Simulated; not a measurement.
# The potential step between two gates: puckered GeS bilayer, AB

Two oppositely charged gates put a neutral stack in a displacement field D. The voltage between them is D/ε₀ times an electrical distance, shorter than the real one because the stack screens.

Set-up. Plane waves with PAW datasets (the program's set soft_2), PBE-D3(BJ); isolated slab, charged sheets 5 Å from the outer atoms behind model barriers, atoms held. Voltages count from the uncharged case.

```
  run  D/ε₀ (V/nm)  step in an electron's potential, upper less lower gate (eV)
run 1       −1.810                                                       −1.496
run 2        0.000                                                        0.000
run 3        0.905                                                        0.748
run 4        1.810                                                        1.496
run 5        2.714                                                        2.244
run 6        3.619                                                            ?
```

**Question.** What value belongs in the row marked “?”, and how far can the other rows tell?

A least-squares line through the 5 rows shown has slope 0.8267 and intercept 0.0000; no row lies more than 0.001 eV off it. The size of the slope, 0.827 nm, is the electrical distance; the sheets are 1.797 nm apart, and screening reaches beyond the outer atoms. At 3.619 it gives 0.8267 × 3.619 + 0.0000 = 2.992 eV, beyond the rows fitted. Rounding and scatter of the rows alone allow about ±0.001 eV there.

The run itself gives 2.992 eV: a miss of 0.000 eV, or 0.0 % of the value. Screening stays linear to within 1 % over this range.

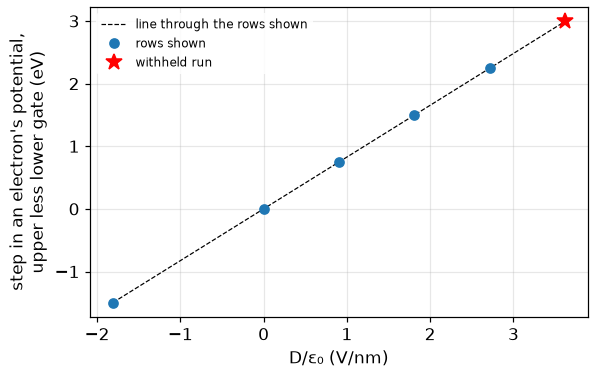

The fit and the withheld run.

**Limits.** The gates are model sheets, not atoms.

Measured cost of this study's runs, whether or not they are used above (PBE-D3(BJ), GeS, 8 atoms, cutoff 420 eV), all on 4 threads of AMD EPYC 9R45 (Zen 5), shared host:

| run | k-mesh | runs | wall time |
| --- | --- | --- | --- |
| cell relaxation | 8×8×1 | 1 | 58 s |
| SCF, bands and DOS | 16×20×1 | 3 | 49 to 56 s each |
| SCF and bands | 16×20×1 | 3 | 52 to 54 s each |

[Logs are printed without paths, hosts, clocks, repeated set-up lines and the standing remarks that a program may print on its own settings, such as how far it seeks lower states.]
